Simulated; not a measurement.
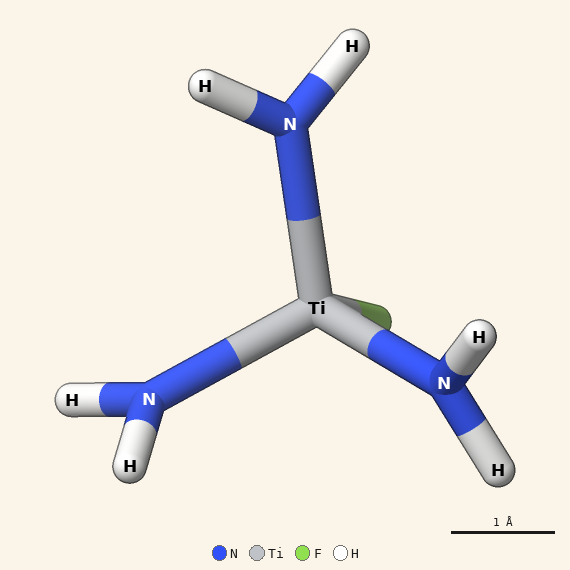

The picture shows the input geometry.

The calculation was set up as follows.

```yaml
crystal:
  periodic: [false, false, false]
  atoms:
    - {symbol: N, position_ang: [-1.571693, 0.753854, 0.161176]}
    - {symbol: Ti, position_ang: [0.271872, 0.383492, 0.152546]}
    - {symbol: N, position_ang: [0.539024, -1.114939, 1.256746]}
    - {symbol: N, position_ang: [0.722423, -0.134068, -1.598213]}
    - {symbol: F, position_ang: [1.229950, 1.784009, 0.695439]}
    - {symbol: H, position_ang: [-2.029258, 1.300905, 0.878259]}
    - {symbol: H, position_ang: [-2.206686, 0.573396, -0.601898]}
    - {symbol: H, position_ang: [1.436531, -1.368929, 1.647668]}
    - {symbol: H, position_ang: [-0.192672, -1.680566, 1.660162]}
    - {symbol: H, position_ang: [0.930600, 0.521503, -2.339647]}
    - {symbol: H, position_ang: [0.935410, -1.075658, -1.891635]}
basis:
  gaussian: {orbitals: def2-SVP}
hamiltonian: {xc: {name: r2SCAN}}
md: {timestep: 0.5 fs, n_steps: 50, ensemble: nvt_nose_hoover, temperature: 1000, initial_velocities: maxwell_boltzmann, seed: 528}
```

Command:

```sh
dft run in.yaml --threads 4 --pin off --events-out ev --progress --plain --max-ram 10444MiB
```

What the program printed (its end):

```
mean field -30391.21388939 eV, -1116.8565105305 hartree, gradient 2.3e-5 eV, S^2 0.000000; 1 other end points of the search recorded, 0 dependent functions left out
the calculation of the forces begins
reference -30391.21393114 eV, -1116.8565120649 hartree; 29, 29 occupied and 88, 88 virtual orbitals, 1392 factors
md step    50: t =    25.00 fs  T =   345.6 K  F+E_penalty+E_count = -30391.21388939 eV  E_kin = 0.401993 eV  conserved = -30390.82438886 eV  (34 SCF iters)
Total energy: -30391.21393114 eV, -1116.8565120649 hartree
Atom 0 at    -1.572979     0.670727     0.144369 Å, force    -1.577341     0.327353     0.711461 eV/Å
Atom 1 at     0.264944     0.404816     0.136489 Å, force    -0.004936    -0.013483     0.299337 eV/Å
Atom 2 at     0.431778    -1.064876     1.269636 Å, force    -0.227531    -0.255608     0.856317 eV/Å
Atom 3 at     0.725068    -0.174626    -1.579199 Å, force     2.987957    -1.225416    -1.238763 eV/Å
Atom 4 at     1.327235     1.782578     0.719956 Å, force    -0.608788    -0.662304    -0.254692 eV/Å
Atom 5 at    -1.989827     0.699462     1.111043 Å, force     0.486791     0.131553    -1.011385 eV/Å
Atom 6 at    -2.375115     0.648629    -0.516684 Å, force     0.849341    -0.016184     0.409002 eV/Å
Atom 7 at     1.445015    -1.279709     1.203711 Å, force    -0.640250    -0.552513     0.734585 eV/Å
Atom 8 at    -0.159878    -1.588598     1.988547 Å, force     1.569242     0.805228    -1.393505 eV/Å
Atom 9 at     0.287479     0.412545    -2.272666 Å, force    -0.289213     0.504322    -0.621394 eV/Å
Atom 10 at     1.633041    -0.584285    -2.070409 Å, force    -2.545271     0.957053     1.509037 eV/Å
Dipole moment:    -0.301156    -0.371692    -0.137538 e Å
```

The calculation finished and met its thresholds.

The run behind this (11 atoms in its input) took 2.5 min of wall time on 4 threads of Arm Neoverse V1. The host was shared, and the program was a development build.
